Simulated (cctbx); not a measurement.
# Bonding in the diffraction of VRu

VRu, cubic, space group Pm3̄m (No. 221), a = 3.008 Å. Static structure factors of the conventional cell, from a density by PBE in GPAW (a 450 eV cutoff and 8 × 8 × 8 k-points), are set against those of free spherical atoms at the same places. The geometry is the one relaxed with PBE. The run is spin-polarised and started ferromagnetic. The right panel gives the relative changes of the structure factors for X-rays and for electrons, without the weakest reflections.

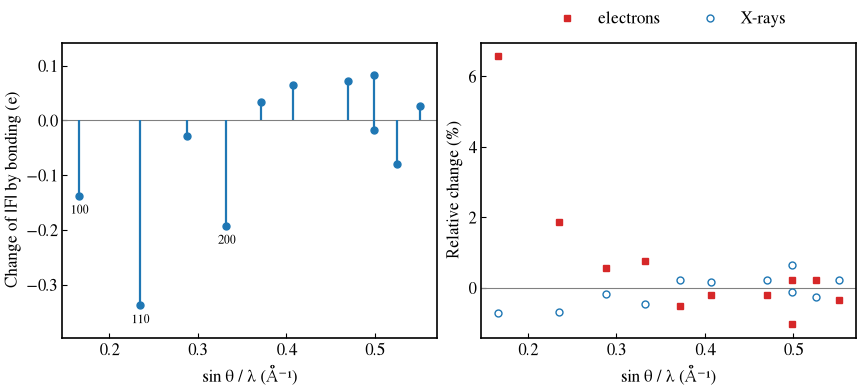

Among the reflections shown the largest change is on 110: |F| goes from 48.96 to 48.62 e, a change of −0.7 %. Electrons feel the nuclei and the electrons together, and at low angles the two nearly cancel, so the same change of density weighs more: for electrons the structure factor of 100 changes by 6.6 %, for X-rays by −0.7 %.

The run says nothing on whether this crystal structure is the stable one.

Values given without a source come from calculations.

Measured cost of this study's runs, whether or not they are used above (VRu), on shared hosts:

| program | run | level | atoms | k-mesh | cutoff | hardware | wall time |
| --- | --- | --- | --- | --- | --- | --- | --- |
| GPAW | SCF and density | PBE, spin-polarised | 2 | 8×8×8 | 450 eV | 4 MPI ranks of Arm Neoverse V1 | 14 s |
| cctbx | structure factors | – | – | – | – | 1 thread of Arm Neoverse V1 | 0.32 s |

Each time is that of one step. Some steps read the files of earlier runs, which need not all be listed here.
